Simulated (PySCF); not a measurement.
# CH$_{3}$BZn: a changed input and its effect

System: CH$_{3}$BZn, SMILES C=[B][ZnH].
Method of run 1: RKS PBE-D4/def2-TZVPP, density fitting (PySCF 2.14.0).

The geometry comes from this level: PBE0-D4/def2-TZVP. Text and figures count atoms from 1; the logs count them from 0 in places.

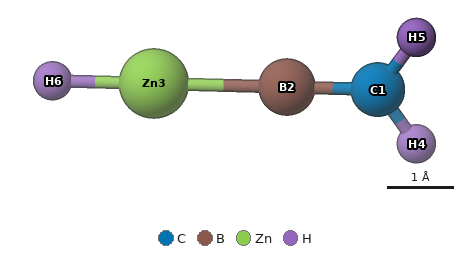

**Figure 1.** The structure (ball-and-stick view, seen at a tilt; atoms are numbered from 1 in the order of the input). Sticks mark near contacts. Bond lengths as drawn: B–C 1.39 Å, B–Zn 2.03 Å, C–H 1.09 Å and H–Zn 1.54 Å.

## The input, run 1
```python
import json, numpy as np
from pyscf import gto, scf, dft, mp, cc
EV, BOHR = 27.211386245988, 0.529177210903
mol = gto.M(atom="""
C -0.973865 0.025971 -1.049334
B -0.030003 0.003326 -0.035497
Zn 1.351940 -0.032329 1.449484
H -1.393275 -0.879056 -1.482872
H -1.356041 0.950050 -1.476816
H 2.403912 -0.059248 2.579666
""", basis="def2-tzvpp", charge=0, spin=0, max_memory=4335, verbose=0)
def mean_field(mol, dm=None):
    mf = dft.RKS(mol, xc="pbe").density_fit()
    mf.conv_tol = 1e-9; mf.grids.level = 4
    mf.kernel(dm0=dm)
    if not mf.converged: mf = mf.newton().run(mf.mo_coeff, mf.mo_occ)
    assert mf.converged
    return mf
def d4(mol):
    from pyscf.dispersion.dftd4 import DFTD4Dispersion
    real = gto.M(atom=[(mol.atom_pure_symbol(i), mol.atom_coord(i)) for i in range(6)], unit='B', charge=mol.charge, spin=None, basis='def2-svp', verbose=0)
    r = DFTD4Dispersion(real, xc="pbe", atm=True).get_dispersion(grad=True); return r["energy"], r["gradient"]
def energy_and_gradient(mol, dm=None):
    mf = mean_field(mol, dm); e, g = d4(mol)
    return mf, (mf.e_tot + e) * EV, (mf.nuc_grad_method().kernel()[:6] + g) * EV / BOHR
out = {}
mf = mean_field(mol); e = d4(mol)[0]
out.update(energy=(mf.e_tot + e) * EV, converged=True, dispersion=e * EV)
out['s2'] = mf.spin_square()[0]; out['nelec'] = mol.nelec
print(f"Total energy {out['energy']:.6f} eV, <S^2> {out['s2']:.4f}")
json.dump(out, open("out.json", "w"), default=float)
```

Launched with:
```bash
OMP_NUM_THREADS=2 python run.py
```

Hardware: 2 threads of Intel Xeon @ 2.60GHz, 23 GiB of memory available, shared host.

## Output (run 1)
```
Total energy -50170.450610 eV, <S^2> 0.0000
```

The input of run 2 differs as follows (lines with − go, lines with + come):
```diff
-    mf = dft.RKS(mol, xc="pbe").density_fit()
+    mf = dft.RKS(mol, xc="pbe0").density_fit()
-    r = DFTD4Dispersion(real, xc="pbe", atm=True).get_dispersion(grad=True); return r["energy"], r["gradient"]
+    r = DFTD4Dispersion(real, xc="pbe0", atm=True).get_dispersion(grad=True); return r["energy"], r["gradient"]
```

How does run 2 compare with run 1?

The total energies belong to different models, so their difference says nothing on which is more stable or more accurate. The functional changes from PBE to PBE0.

## Output (run 2)
```
Total energy -50171.179914 eV, <S^2> 0.0000
```

## The two runs side by side

```tsv
quantity	run 1	run 2
outcome	converged	converged
total energy (hartree)	−1843.730053	−1843.756855
basis functions	168	168
wall time (shared host)	9.5 s	8.2 s
```
